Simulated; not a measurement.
# Gaps and forces of random rutile alloy of SiO2 and TiO2 (480 atoms) up the ladder of functionals

Aim: see how levels and forces of random rutile alloy of SiO2 and TiO2 (480 atoms) change from semilocal to hybrid functionals, and at what cost.

Calculated with an electronic-structure code; Kohn-Sham DFT, PBE, PAW (set soft_2), plane waves.

## (1) The structure

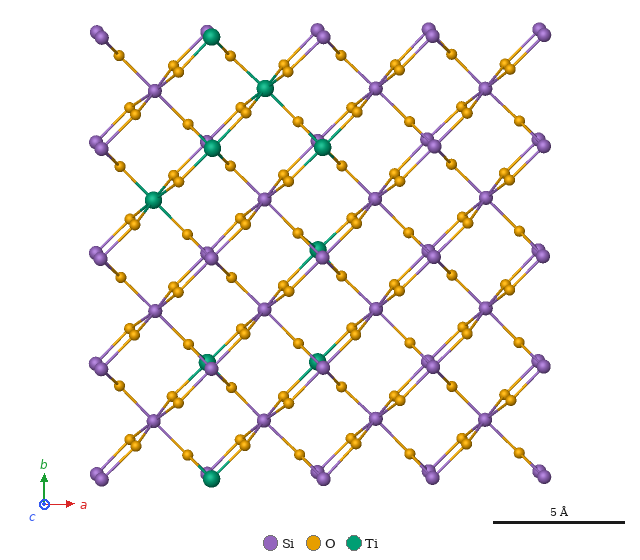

The cell as given, in part (silicon purple, oxygen orange, titanium teal). Drawn is a slice 5 Å thick, seen along the normal of the ab plane.

The cell holds 480 atoms: 133 Si, 320 O and 27 Ti. Cell: a = 16.996 Å, b = 16.996 Å, c = 13.573 Å, α = 90.0°, β = 90.0°, γ = 90.0°. It derives from SiO2 (rutile) and TiO2, repeated 4×4×5. Rutile SiO2, 4 x 4 x 5 conventional cells, 27 of 160 Si sites given to Ti at random (x = 0.169), lattice by Vegard's rule (cell 4.249, 4.249, 2.715, 90, 90, 90); not relaxed, displaced by a Gaussian of 0.02 Å.

What the set-up can't give: The host structure and its lattice constant were typed by rule, without a check against the phase diagram. Only the Γ point is sampled, in a cell whose shortest periodic width is 14 Å.

## (2) Plane-wave single point

This run is the reference for what follows, at a cutoff of 420 eV.

input.yaml reads:

```yaml
crystal:
  lattice:
    - [16.996, 0.0, 0.0]
    - [0.0, 16.996, 0.0]
    - [0.0, 0.0, 13.573]
  atoms:
    - { symbol: Si, position: [0.99988, 0.00057, 0.99968] }
    - { symbol: Si, position: [0.12476, 0.12602, 0.09878] }
    - { symbol: O, position: [0.078, 0.07572, 0.00195] }
    - { symbol: O, position: [0.1745, 0.17326, 0.00098] }
    - { symbol: O, position: [0.04802, 0.20272, 0.09972] }
    - { symbol: O, position: [0.20156, 0.04824, 0.10218] }
    - { symbol: Si, position: [0.99982, 0.999, 0.19865] }
    - { symbol: Si, position: [0.12489, 0.12607, 0.29987] }
    - { symbol: O, position: [0.07691, 0.07652, 0.19981] }
    - { symbol: O, position: [0.17411, 0.17368, 0.20063] }
    - { symbol: O, position: [0.04938, 0.20304, 0.30023] }
    - { symbol: O, position: [0.201, 0.04768, 0.29868] }
    - { symbol: Si, position: [0.0013, 0.9994, 0.39963] }
    - { symbol: Si, position: [0.1242, 0.12538, 0.49887] }
    - { symbol: O, position: [0.07583, 0.07743, 0.40207] }
    - { symbol: O, position: [0.17157, 0.17411, 0.40048] }
    - { symbol: O, position: [0.04691, 0.20569, 0.49972] }
    - { symbol: O, position: [0.20117, 0.04791, 0.49879] }
    - { symbol: Si, position: [0.0011, 0.00094, 0.60045] }
    - { symbol: Ti, position: [0.12505, 0.12515, 0.69965] }
    - { symbol: O, position: [0.07858, 0.07603, 0.59936] }
    - { symbol: O, position: [0.17428, 0.17307, 0.6006] }
    - { symbol: O, position: [0.04603, 0.20189, 0.69987] }
    - { symbol: O, position: [0.20165, 0.0491, 0.69986] }
    - { symbol: Si, position: [0.99917, 0.00053, 0.79942] }
    - { symbol: Si, position: [0.12319, 0.12541, 0.90261] }
    - { symbol: O, position: [0.07708, 0.07476, 0.80141] }
    - { symbol: O, position: [0.17307, 0.17276, 0.79898] }
    - { symbol: O, position: [0.04594, 0.20176, 0.90115] }
    - { symbol: O, position: [0.20329, 0.04912, 0.89973] }
    - { symbol: Si, position: [0.9985, 0.25106, 0.00083] }
    - { symbol: Si, position: [0.12609, 0.3759, 0.10256] }
    [... 442 atom lines left out ...]
    - { symbol: Si, position: [0.75064, 0.75035, 0.79937] }
    - { symbol: Si, position: [0.87533, 0.87539, 0.8999] }
    - { symbol: O, position: [0.82504, 0.82819, 0.79979] }
    - { symbol: O, position: [0.92376, 0.92241, 0.79798] }
    - { symbol: O, position: [0.79966, 0.95403, 0.8995] }
    - { symbol: O, position: [0.9514, 0.79985, 0.89997] }
kpoints:
  mp_grid: { grid: [1, 1, 1] }
hamiltonian:
  xc: pbe
scf:
  occupations: { method: fixed }
output:
  forces: true
  stress: true
  populations: true
  dos:
    method: { smearing: { sigma: 0.08 } }
    de: 0.1
    projected: { site_lists: { O: [O], Si: [Si], Ti: [Ti] } }
  eigenvalues: true
  write_density: true
  write_potential: true
  volumetric_format: npy
```

The run is started by

```
dft run input.yaml --threads 32 --pin off --max-ram 92160MiB --backend cuda --events-out ev --progress --plain --runs-dir out --max-vram 78GiB
```

Numbers of over 12 decimals in the logs are rounded to 6 here.

The log of the run:

```text
Engine: dft, aarch64-unknown-linux-gnu
Pseudopotentials: kind: paw
Pseudopotential: Si, paw, valence charge 4, recommended cutoff 420 eV (normal), Si.paw
Pseudopotential: O, paw, valence charge 6, recommended cutoff 420 eV (normal), O.paw
Pseudopotential: Ti, paw, valence charge 12, recommended cutoff 420 eV (normal), Ti.paw
[... 5 lines on functional and potentials left out ...]
device memory: the entry about to start is reckoned to put 18.3 GiB on a device that reports 182.5 GiB free (of which the cap on the GPU budget leaves the run 78.0 GiB)
GPU FFT provider: cuFFT
GPU libraries: cuBLAS 13.8.1, cuFFT 12.4.0, cuSOLVER 12.3.2
GPU matrix products: emulated (plane waves: as basis.precision tells), large ones in fixed point in workspaces of 1.00 GiB
Crystal: 480 atoms, lattice volume = 3920.751 Å³
Basis set: ecut = 420 eV, 76613 PW (Γ), exchange–correlation on 240×240×192 points (8 copies of the dense FFT grid, shifted against one another)
Bands: 1868, of which v1, the nominal top of the filled ones, is band 1388 counted from 1 (1387 counted from 0)
Symmetry: 1 space group operations
Space group: P1 (ITA 1), of the structure as read, at distance tolerance 1.6e-4 Å
k-points: 1
[... 7 lines on functional and potentials left out ...]
Initial density: superposition of atomic densities (neutral atoms: chi_scale 0, normalization atom), corrected by the library's trained network
Initial wavefunctions: pseudopotential atomic-orbital guess
GPU buffer pool allocated for 1382400 grid points (all kernels)
GPU transforms: local potential and band sums: pruned to the plane-wave sphere, on 120×120×90
Functional: x = pbe(κ = 0.804, μ = 0.219515), c = pbe(β = 0.066725)
SCF iter   1: F=—  HF=-334054.032018 eV  |F-HF|=—  |Δ(HF+E_count)|=         —  Δρ=4.28e-3  dr2=9.86e-1  ethr=1.77e-3  ⟨swp⟩=5.0  Hψ=6671  notcnv=0  defer=473
preconditioner: auto → Resta (q_TF=auto, 2.576 Å⁻¹)  ε∞=4.3  [insulator: Δε(μ)=2.629 eV  Ē_g=16.449 eV  n_scr=1122 (ndim 8)  ℏωp=30.0 eV  f_vac=0.000  ε∞_Penn≈4.3]
SCF iter   2: F=—  HF=-334053.802904 eV  |F-HF|=—  |Δ(HF+E_count)|=   2.29e-1  Δρ=2.24e-3  dr2=2.10e-1  ethr=3.55e-5  ⟨swp⟩=3.0  Hψ=2786  notcnv=0  defer=478
SCF iter   3: F=—  HF=-334053.786514 eV  |F-HF|=—  |Δ(HF+E_count)|=   1.64e-2  Δρ=9.65e-4  dr2=4.79e-2  ethr=7.58e-6  ⟨swp⟩=4.0  Hψ=2716  notcnv=0  defer=478
SCF iter   4: F=—  HF=-334053.771292 eV  |F-HF|=—  |Δ(HF+E_count)|=   1.52e-2  Δρ=3.13e-4  dr2=3.84e-3  ethr=1.72e-6  ⟨swp⟩=3.0  Hψ=2764  notcnv=0  defer=478
SCF iter   5: F=—  HF=-334053.770982 eV  |F-HF|=—  |Δ(HF+E_count)|=   3.10e-4  Δρ=1.72e-4  dr2=8.93e-4  ethr=1.38e-7  ⟨swp⟩=3.0  Hψ=2784  notcnv=0  defer=478
SCF iter   6: F=—  HF=-334053.770958 eV  |F-HF|=—  |Δ(HF+E_count)|=   2.48e-5  Δρ=4.28e-5  dr2=5.00e-5  ethr=3.22e-8  ⟨swp⟩=2.0  Hψ=2781  notcnv=0  defer=478
SCF iter   7: F=—  HF=-334053.774395 eV  |F-HF|=—  |Δ(HF+E_count)|=   3.44e-3  Δρ=2.02e-5  dr2=1.28e-5  ethr=1.80e-9  ⟨swp⟩=2.0  Hψ=3248  notcnv=0  defer=477
SCF iter   8: F=—  HF=-334053.774395 eV  |F-HF|=—  |Δ(HF+E_count)|=   6.75e-7  Δρ=7.00e-6  dr2=1.55e-6  ethr=4.59e-10  ⟨swp⟩=2.0  Hψ=2774  notcnv=0  defer=477
SCF iter   9: F=—  HF=-334053.774396 eV  |F-HF|=—  |Δ(HF+E_count)|=   5.45e-7  Δρ=3.32e-6  dr2=3.59e-7  ethr=5.59e-11  ⟨swp⟩=2.0  Hψ=2782  notcnv=0  defer=477
SCF iter  10: F=-334053.774396 eV  HF=-334053.774396 eV  |F-HF|=4.07e-9  |Δ(HF+E_count)|=   3.84e-8  Δρ=9.45e-7  dr2=2.37e-8  ethr=3.60e-12  ⟨swp⟩=26.0  Hψ=16701  notcnv=0
SCF 1 converged in 10 iterations: F = -334053.774396 eV  dr2 = 2.37e-8
  greatest PAW one-centre occupation: 0.999 electrons in one spin orbital (limit 2), on the Ti atom at site 223 (counted from 0), in its partial waves of l = 0
SCF converged after 10 iterations
Free energy (F): -334053.774396 eV
Harris-Foulkes:  -334053.774396 eV  (|F-HF|=4.07e-9)
Internal energy: -334053.774396 eV  (E = F + TS)
E sigma→0 (E₀):  -334053.774396 eV
Fermi energy:    10.399178 eV
--- Per-component energies (eV) ---
  E_band       = -257.462932
  E_kinetic    = 71210.663055
  E_local      = -135300.891742  (includes V_loc(G=0)·N_el)
  E_nonlocal   = 18349.605700
  E_hartree    = 51242.412703
  E_xc         = -34081.921464
  E_vxc        = -40372.223704  (∫ρ·V_xc dr)
  E_paw        = -147293.217793  (= ΣΔE_a)
  E_vpaw       = -16630.254816  (= ΣTr[D̂ρ^β])
  E_aug_tail   = 0.824678  (compensation charges beyond the density's cutoff)
  E_ewald      = -158181.249534
  E_smearing   = -0.000000  (= −TS)
  E_closure    = -0.000000  (closes the sum)
  Σ components = -334053.774396   (vs F -334053.774396, Δ=0.00e0)
--- Forces (eV/Å), atoms counted from 1 ---
[... 480 lines of forces left out ...]
  max |Σ_I F_I| component: 3.77e-5 eV/Å
--- Stress (GPa, compression-positive) ---
       14.366469      -0.130113      -0.094895
       -0.130113      14.173251      -0.063728
       -0.094895      -0.063728      16.856002
  P = ⅓ Tr σ = 15.1319 GPa (151.319 kbar)
--- Band table (eV) ---
[... left out ...]
--- Löwdin populations: 480 sites ---
  site symbol       q [e]
[... 480 lines, one an atom, left out ...]
  spilling = 0.009999 (of n_electrons = 2776.000000)
```

Wall time 7.1 s (1 × NVIDIA GB200 with 32 threads of Arm Neoverse V2, shared host); peak memory 2.4 GiB; 22 s of CPU time.

That memory is the host's; the program planned up to 18.3 GiB on the GPU. Forces of this run were stored rounded, and per-atom blocks of the log weren't kept.

Numbers from this run:

```
free energy                                      : -334053.7744 eV
free energy per atom                             : -695.9454 eV/atom
SCF cycles                                       : 10
pressure                                         : 15.13 GPa
r.m.s. force component                           : 1.51 eV/Å
longest force                                    : 6.746 eV/Å
Fermi energy                                     : 10.4 eV
gap (highest filled to lowest empty level) : 2.429 eV
spilling of the projection                       : 0.009999
```

The r.m.s. force component of 1.5 eV/Å and the pressure of 15 GPa set the scale for the differences below.

## (3) Functional HSE06

HSE06 mixes in a quarter of exact exchange at short range, which counters self-interaction, at a higher cost.

This step: Kohn-Sham DFT, HSE06, PAW (set soft_2), plane waves.

input.yaml, as its differences from that of step 2:

```diff
@@ -10,3 +10,3 @@
 hamiltonian:
-  xc: pbe
+  xc: hse06
 scf:
@@ -22,4 +22 @@
   eigenvalues: true
-  write_density: true
-  write_potential: true
-  volumetric_format: npy
```

The log of the run:

```text
Warning: output.stress: scf.convergence.dr2_threshold = 1e-7 eV (the SCF's general default) is looser than the 1.6e-9 eV advised for a printed stress (1e-10 eV for each atom of the cell: 480, of which 16 are counted). What an SCF threshold leaves in a stress goes as its square root, and in the free energy as the threshold itself, and one threshold admits the most on a small cell: [...]
Warning: output.stress: scf.exx.energy_threshold = 1e-6 eV is looser than the 1.6e-7 eV advised for a stress under a hybrid functional (1e-8 eV for each atom of the cell: 480, of which 16 are counted). Every SCF of the exchange loop can meet its threshold on dr2 while the loop round them stops early: [...]
[...]
davidson cushion auto → on  (no smearing: the cushion is to keep the highest requested band from converging to the state above it; pin scf.eigensolver.cushion to override)
[...]
Crystal: 480 atoms, lattice volume = 3920.751 Å³
Basis set: ecut = 420 eV, 76613 PW (Γ), exchange–correlation on 240×240×192 points (8 copies of the dense FFT grid, shifted against one another)
Bands: 1868, of which v1, the nominal top of the filled ones, is band 1388 counted from 1 (1387 counted from 0)
Symmetry: 1 space group operations
[...]
k-points: 1
[...]
SCF iter   1: F=—  HF=-334054.890468 eV  |F-HF|=—  |Δ(HF+E_count)|=         —  Δρ=4.20e-3  dr2=9.54e-1  ethr=1.77e-3  ⟨swp⟩=13.0  Hψ=9576  notcnv=0
[...]
SCF iter   2: F=—  HF=-334054.953552 eV  |F-HF|=—  |Δ(HF+E_count)|=   6.31e-2  Δρ=3.43e-3  dr2=7.22e-1  ethr=3.44e-5  ⟨swp⟩=7.0  Hψ=6171  notcnv=0  defer=1
[...]
SCF iter   6: F=-334054.817348 eV  HF=-334054.817427 eV  |F-HF|=7.93e-5  |Δ(HF+E_count)|=   3.63e-4  Δρ=9.59e-5  dr2=2.40e-4  ethr=2.36e-8  ⟨swp⟩=5.0  Hψ=5745  notcnv=0
SCF 1 stopped early in 6 iterations: F = -334054.817348 eV  dr2 = 2.40e-4
[...]
Exchange kernel: α = 0.2500, screened, ω = 0.2079 Å⁻¹, Wigner–Seitz truncation, v(0) = 1029.7990 eV·Å³, q-mesh 1×1×1, nearest image of the exchange supercell L = 13.57 Å, pair-density grid 90×90×72, without the augmentation charges, whose exchange is taken in its separable form (sized by the pseudopotential files, [...]
Frozen-core exchange: fock
SCF iter   1: F=—  HF=-334093.035328 eV  |F-HF|=—  |Δ(HF+E_count)|=         —  Δρ=1.62e-2  dr2=1.35e1  ethr=8.65e-8  ⟨swp⟩=12.0  Hψ=14675  notcnv=0  reapply=1
[...]
SCF iter   2: F=—  HF=-334090.458215 eV  |F-HF|=—  |Δ(HF+E_count)|=    2.58e0  Δρ=1.15e-2  dr2=6.77e0  ethr=8.65e-8  ⟨swp⟩=9.0  Hψ=11213  notcnv=0
[...]
SCF iter   7: F=-334090.151990 eV  HF=-334090.152058 eV  |F-HF|=6.83e-5  |Δ(HF+E_count)|=   3.67e-4  Δρ=9.79e-5  dr2=2.52e-4  ethr=6.62e-8  ⟨swp⟩=4.0  Hψ=4553  notcnv=0
SCF 2 stopped early in 7 iterations: F = -334090.151990 eV  dr2 = 2.52e-4
  Residual-converged pass: ⟨swp⟩=4.0  Hψ=5702  notcnv=0  max |occ|·‖R‖ = 4.1e-6 eV (tolerance 6.7e-6 eV)  dr2=2.51e-4  dr2_onsite=1.71e-5  max |Δocc| = 0.0e0
[...]
hybrid outer 1: dexx = +1.310e0 eV, tail = 2.30e-3 eV
[...]
Frozen-core exchange: fock
SCF iter   1: F=—  HF=-334090.128951 eV  |F-HF|=—  |Δ(HF+E_count)|=         —  Δρ=9.58e-5  dr2=4.09e-4  ethr=4.15e-7  ⟨swp⟩=5.0  Hψ=4392  notcnv=0
[...]
SCF iter   7: F=-334090.128881 eV  HF=-334090.128881 eV  |F-HF|=1.16e-9  |Δ(HF+E_count)|=   2.00e-8  Δρ=3.79e-7  dr2=3.95e-9  ethr=4.71e-11 (applied; sched 2.95e-12)  ⟨swp⟩=2.0  Hψ=4114  notcnv=0
SCF 3 converged in 7 iterations: F = -334090.128881 eV  dr2 = 3.95e-9
[...]
hybrid outer 2: dexx = +2.509e-5 eV, tail = 3.73e-7 eV, Δε = 7.24e-3 eV (about 1.10e-4 eV left of the loop's levels), ΔF = 2.93e-2 eV/Å (tail 2.18e-3)
[...]
Frozen-core exchange: fock
SCF iter   1: F=—  HF=-334090.128881 eV  |F-HF|=—  |Δ(HF+E_count)|=         —  Δρ=1.41e-6  dr2=4.99e-8  ethr=6.72e-11  ⟨swp⟩=12.0  Hψ=7336  notcnv=0  reapply=1
[...]
SCF iter   2: F=-334090.128881 eV  HF=-334090.128881 eV  |F-HF|=1.46e-9  |Δ(HF+E_count)|=   1.44e-8  Δρ=4.22e-7  dr2=3.43e-9  ethr=4.71e-11 (applied; sched 1.65e-12)  ⟨swp⟩=2.0  Hψ=4114  notcnv=0
SCF 4 converged in 2 iterations: F = -334090.128881 eV  dr2 = 3.43e-9
[...]
hybrid SCF converged: 3 outer / 16 inner (+6 warm-up), last move |dexx| = 9.66e-9 eV, tail = 7.96e-9 eV
Stability not checked: this state was not tested for a lower state beside it, because the functional holds exact exchange (a hybrid, or Hartree-Fock), whose exchange loop this test does not read (fock_operator; see scf.lower_state_search)
Free energy (F): -334090.128881 eV
Frozen-core exchange: fock
[...]
Internal energy: -334090.128881 eV  (E = F + TS)
E sigma→0 (E₀):  -334090.128881 eV
Fermi energy:    9.097439 eV
[...]
Σ components = -334090.128881   (vs F -334090.128881, Δ=0.00e0)
--- Forces (eV/Å), atoms counted from 1 ---
[... 480 lines of forces left out ...]
  max |Σ_I F_I| component: 3.09e-5 eV/Å
--- Stress (GPa, compression-positive) ---
        4.217055      -0.149488      -0.055780
       -0.149488       4.015290      -0.075135
       -0.055780      -0.075135       4.802531
  P = ⅓ Tr σ = 4.3450 GPa (43.450 kbar)
--- Band table (eV) ---
[... left out ...]
--- Löwdin populations: 480 sites ---
  site symbol       q [e]
[... 480 lines, one an atom, left out ...]
  spilling = 0.010199 (of n_electrons = 2776.000000)
```

Run time: 3.3 min. Hardware: 1 × NVIDIA GB200 with 32 threads; peak memory 38 GiB; 58 min of CPU time.

That memory is the host's.

The program notes that the exchange threshold is loose for the stress and the SCF threshold is loose for the stress.

Forces differ from the reference by 82 meV/Å r.m.s., 5.4 % of their size; the pressure by -11 GPa and the gap by +1.9 eV. It took 3.3 min and 22 cycles; the reference's time can't be set against it, since the two runs asked for unlike analyses.

Numbers from this run:

* free energy: -334090.1289 eV
* free energy per atom: -696.0211 eV/atom
* SCF cycles: 22
* pressure: 4.345 GPa
* r.m.s. force component: 1.538 eV/Å
* longest force: 6.747 eV/Å
* Fermi energy: 9.097 eV
* gap (highest filled to lowest empty level): 4.33 eV
* spilling of the projection: 0.0102

Length of the force by element:

| element | coordination | atoms | mean length of the force (eV/Å) | spread | least | most |
| --- | --- | --- | --- | --- | --- | --- |
| O | all | 320 | 2.46 | 1.93 | 0.132 | 6.75 |
| Si | all | 133 | 1.08 | 0.458 | 0.127 | 2.43 |
| Ti | all | 27 | 1.72 | 0.702 | 0.270 | 3.18 |

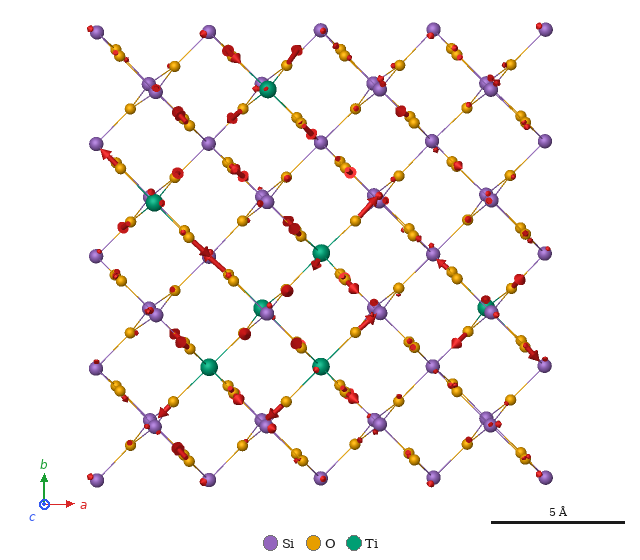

Forces as arrows; the longest in the cell is 6.75 eV/Å. Drawn is a slice 4 Å thick, seen along the normal of the ab plane.

Löwdin charges by element (they lack the spilled electrons, 0.059 e an atom on average):

| element | coordination | atoms | mean charge (e) | spread | least | most |
| --- | --- | --- | --- | --- | --- | --- |
| O | all | 320 | -0.731 | 0.0194 | -0.758 | -0.654 |
| Si | all | 133 | 1.67 | 0.008 | 1.65 | 1.69 |
| Ti | all | 27 | 1.50 | 0.0206 | 1.44 | 1.52 |

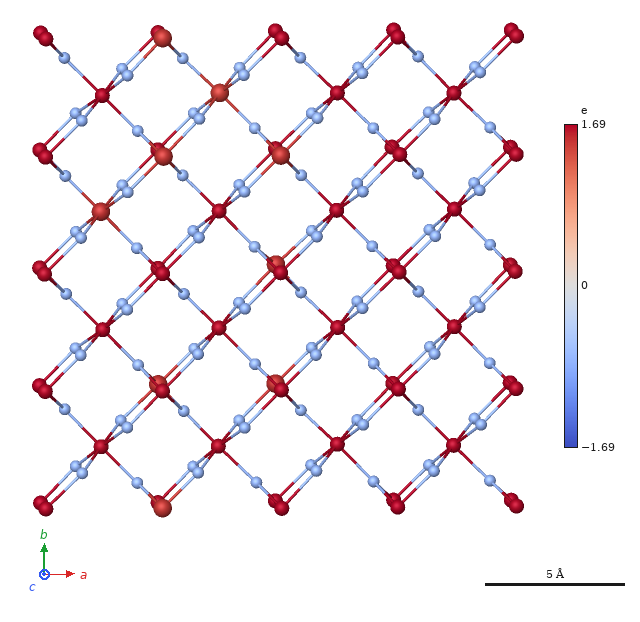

Atoms coloured by Löwdin charge. Drawn is a slice 4 Å thick, seen along the normal of the ab plane.

Charge against the make-up of the first shell:

| Ti neighbours of O | atoms | mean charge (e) |
| --- | --- | --- |
| 0 | 179 | -0.744 |
| 1 | 120 | -0.72 |
| 2 | 21 | -0.689 |

Density of states as counts of states in windows of 1 eV (from the Fermi level), total and some projections:

| from (eV) | to (eV) | total | O p | Si p |
| --- | --- | --- | --- | --- |
| -14 | -12 | 0.0 | 0.0 | 0.0 |
| -12 | -11 | 1.2 | 0.7 | 0.0 |
| -11 | -10 | 62.2 | 40.2 | 3.0 |
| -10 | -9 | 92.4 | 60.7 | 5.9 |
| -9 | -8 | 92.3 | 63.5 | 9.9 |
| -8 | -7 | 154.9 | 113.5 | 25.5 |
| -7 | -6 | 186.2 | 141.0 | 25.5 |
| -6 | -5 | 202.1 | 160.6 | 19.9 |
| -5 | -4 | 232.5 | 195.0 | 16.3 |
| -4 | -3 | 271.4 | 245.0 | 8.0 |
| -3 | -2 | 278.0 | 259.5 | 3.8 |
| -2 | -1 | 277.4 | 267.0 | 1.8 |
| -1 | 0 | 67.7 | 66.0 | 0.4 |
| 0 | 1 | 1.2 | 1.2 | 0.0 |
| 1 | 4 | 0.0 | 0.0 | 0.0 |
| 4 | 5 | 24.8 | 1.6 | 0.4 |

The curve was stored every 0.100 eV, coarse against its broadening of 0.08 eV, so these counts are rough.

With fixed occupations the program's Fermi level is the highest filled level; weight inside the gap is the broadening of levels at its edges.

Between -26 and -14 eV lie 640 more states.

The stored curve holds about 2560 of the 2776 electrons; the rest, give or take the few that broadening carries across the Fermi level, lie in deeper levels below its range.

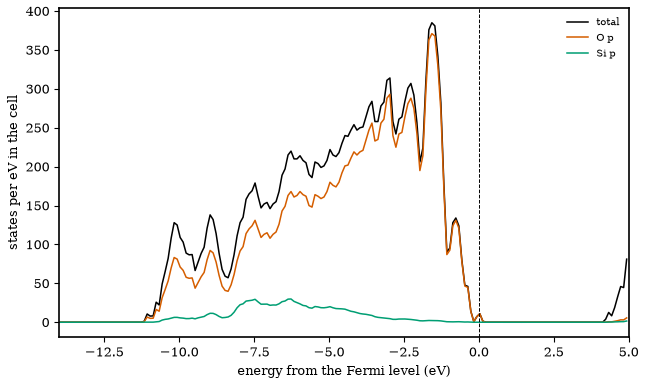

Total and projected density of states, with the broadening of the input.

Not all projections were asked for or kept, so they needn't add up to the total.

The levels nearest the highest filled one (over half full), pooled over k-points and spins:

| level less the highest filled one (eV) | occupation |
| --- | --- |
| -0.481 | 2 |
| -0.442 | 2 |
| -0.370 | 2 |
| -0.355 | 2 |
| -0.349 | 2 |
| 0 | 2 |
| 4.33 | 0 |
| 4.52 | 0 |
| 4.62 | 0 |
| 4.67 | 0 |
| 4.72 | 0 |
| 4.77 | 0 |

[end of part 1 of 4]

[Logs are printed without paths, hosts, clocks, repeated set-up lines and the standing remarks that a program may print on its own settings, such as how far it seeks lower states.]

[Hosts, paths, dates, database ids (printed as entryN), source tags and the programs' standing remarks are cut or masked in the printed files.]
